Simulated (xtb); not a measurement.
# triplet BH2SF3 at GFN2-xTB (ALPB dmf, fixed atoms (3, 4))

We compute a geometry optimisation of triplet BH2SF3. 

Program for the calculation: xtb 6.7.1.

2 further runs of the same task are left out: 2 set aside as unsound or not needed.

## (1) The structure to begin with

The species is BH2SF3 (7 atoms), meant as a triplet with charge 0. SMILES of the parent species: `FB(F)(F)<-S`. All atoms were displaced at random from a relaxed shape. That shape belongs to the parent species and isn't relaxed for this state. The run starts from this shape.

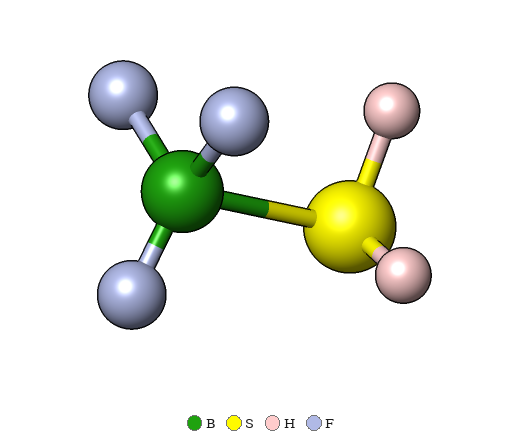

Viewed from a chosen angle; boron green, sulfur yellow, hydrogen pink, fluorine light blue.

## (2) A structure relaxation at GFN2-xTB (ALPB dmf, fixed atoms (3, 4))

Input file xcontrol:

```
$fix
   atoms: 3,4
$end
```

Input file geo.gen:

```
7 C
 B S H F
   1  1      0.00334900     -0.26083000     -0.82032300
   2  2      0.08545700     -0.20385800      1.29693500
   3  3      0.53542600      1.02057800      1.33555600
   4  3     -1.15484000      0.04630900      1.36237600
   5  4      1.45490200     -0.08963200     -1.10575900
   6  4     -0.51428600      0.96940900     -1.03189100
   7  4     -0.47523500     -1.34993800     -1.05145300
```

On the command line:

```console
$ xtb geo.gen -o vtight --gfn2 -I xcontrol --alpb dmf --uhf 2 --json -v | tee geo.out
```

Standard output:

```text
* xtb version 6.7.1
[...]
      * Solvation model:               ALPB
        Solvent                        dmf
[...]
        Solvent mass                       7.3100E+01 g/mol
[...]
          :  # basis functions                  28          :
[...]
          :  # electrons                        32          :
[...]
          :  Hamiltonian                  GFN2-xTB          :
[...]
          :  net charge                          0          :
          :  unpaired electrons                  2          :
[...]
   *** convergence criteria satisfied after 16 iterations ***
[...]
   *** GEOMETRY OPTIMIZATION CONVERGED AFTER 98 ITERATIONS ***
[...]
   *** convergence criteria satisfied after 3 iterations ***
[...]
         ::                     SUMMARY                     ::
         :::::::::::::::::::::::::::::::::::::::::::::::::::::
         :: total energy             -19.687705215375 Eh    ::
         :: w/o Gsasa/hb/shift       -19.682426491387 Eh    ::
         :: gradient norm              0.007883890629 Eh/a0 ::
         :: HOMO-LUMO gap              5.280218237246 eV    ::
         ::.................................................::
         :: HOMO orbital eigv.       -10.956633688731 eV    ::
         :: LUMO orbital eigv.        -5.676415451484 eV    ::
         ::.................................................::
         :: SCC energy               -19.738032834496 Eh    ::
         :: -> isotropic ES            0.089193122181 Eh    ::
         :: -> anisotropic ES         -0.004099035952 Eh    ::
         :: -> anisotropic XC         -0.007978903422 Eh    ::
         :: -> dispersion             -0.003233901577 Eh    ::
         :: -> Gsolv                  -0.010129246143 Eh    ::
         ::    -> Gelec               -0.004850522155 Eh    ::
[...]
        17        1.0000           -0.4026489             -10.9566 (HOMO)
        18                         -0.2086044              -5.6764 (LUMO)
[...]
     #   Z          covCN         q      C6AA      α(0)
     1   5          2.768     0.646    13.143     6.064
     2  16          1.526     0.007   140.439    19.963
     3   1          0.000     0.002     7.542     5.022
     4   1          0.921     0.230     0.957     1.530
     5   9          0.723    -0.297    12.292     4.140
     6   9          0.723    -0.294    12.259     4.135
     7   9          0.723    -0.295    12.271     4.137
[...]
molecular dipole:
                 x           y           z       tot (Debye)
 q only:       -0.276       0.169       1.603
   full:       -0.155       0.195       1.470       3.791
molecular quadrupole (traceless):
[...]
          | TOTAL ENERGY              -19.687705215375 Eh   |
          | GRADIENT NORM               0.000517666477 Eh/α |
          | HOMO-LUMO GAP               5.280218237246 eV   |
           -------------------------------------------------
[...]
```

Standard error:

```text
normal termination of xtb
```

Wall time 0.32 s (1 thread of Arm Neoverse V1, shared host).

Steps, from the record of the run:

```
step  energy from the first frame kept (eV)
   0                                 0.0000
   4                                -1.9097
   8                                -2.8042
  12                                -2.9272
  16                                -2.9501
  20                                -2.9541
  24                                -2.9566
  28                                -2.9630
  32                                -2.9749
  36                                -2.9981
  40                                -3.0369
  44                                -3.0468
  48                                -3.0497
  52                                -3.0519
  56                                -3.0545
  60                                -3.0553
  64                                -3.0575
  68                                -3.0584
  72                                -3.0585
  76                                -3.0587
  80                                -3.0588
  84                                -3.0589
  88                                -3.0590
  92                                -3.0591
  96                                -3.0591
  97                                -3.0591
```

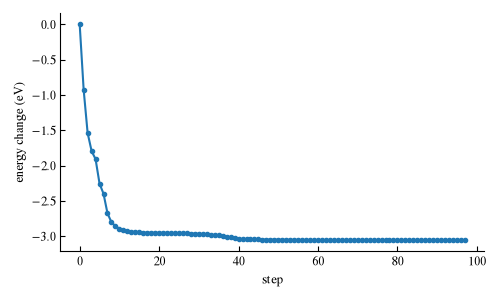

Energy along the run.

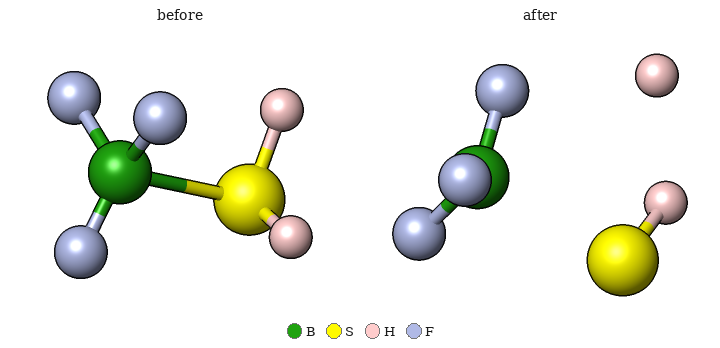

Before and after, at one scale.

After the run. Bond lengths: B1–F5 1.331 Å, B1–F6 1.327 Å, B1–F7 1.329 Å, S2–H4 1.360 Å. Angles: F5–B1–F6 116.6°, F5–B1–F7 116.5°, F6–B1–F7 117.1°.

## (3) Outcome

At GFN2-xTB (ALPB dmf, fixed atoms (3, 4)):

| quantity | value |
| --- | --- |
| total energy at the end | -19.68771 Eh |
| dipole moment | 3.79 D |
| HOMO energy (partly filled) | -10.96 eV |
| LUMO energy | -5.68 eV |
| dispersion energy | -8.49 kJ/mol |
| solvent term in the energy | -26.6 kJ/mol |
| mean polarisability (D4 model) | 45.0 bohr³ |

**Reading.** At the final geometry: Bond lengths: B1–F5 1.331 Å, B1–F6 1.327 Å, B1–F7 1.329 Å, S2–H4 1.360 Å. Angles: F5–B1–F6 116.6°, F5–B1–F7 116.5°, F6–B1–F7 117.1°. The optimisation took 98 steps and changed the energy by -3.059 eV. Bonds broke or formed on the way.
